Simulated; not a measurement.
Input

```
crystal:
  periodic: [false, false, false]
  atoms:
    - {symbol: I, position_ang: [-1.736783, -0.617785, -1.683620]}
    - {symbol: I, position_ang: [0.283159, -0.700853, 1.668049]}
    - {symbol: I, position_ang: [1.684743, 1.263950, -1.413467]}
    - {symbol: P, position_ang: [-0.435533, 0.866270, -0.145515]}
basis:
  gaussian:
    orbitals: def2-TZVPD
hamiltonian:
  xc: pbe0
output:
  forces: true
  orbitals: {seedname: orbitals}
```

Launched as:

```sh
dft run input.yaml --threads 1 --pin off --max-ram 2610MiB --events-out events.jsonl --progress --plain --runs-dir runs
```

Geometry: B3LYP-D3(BJ)/def2-SVP; core potentials replace the inner electrons of I.

The calculation used isolated molecule in a Gaussian basis; Kohn-Sham density functional theory, functional PBE0.

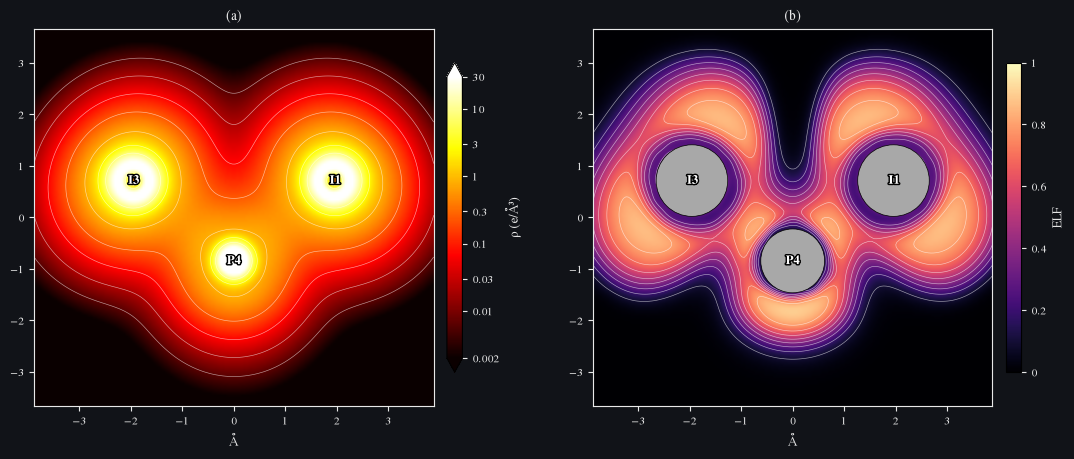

I3P (SMILES IP(I)I). (a) electron density; (b) ELF on the plane of atoms I1, P4 and I3. Grey discs cover the atomic cores in the ELF map.

Read the bonding off the picture.

The plane passes through I and P nuclei.
P–I (2.50 Å): the density is about 0.59 e/Å³ at the midpoint; the ELF peaks at about 0.80 between the atoms (a shared electron pair).
The ELF also peaks beside I3 and I1, away from the bonds: lone-pair regions.

The run behind this (4 atoms in its input) took 25 s on one thread of Arm Neoverse V1. The host was shared with other jobs. The program was a development build.
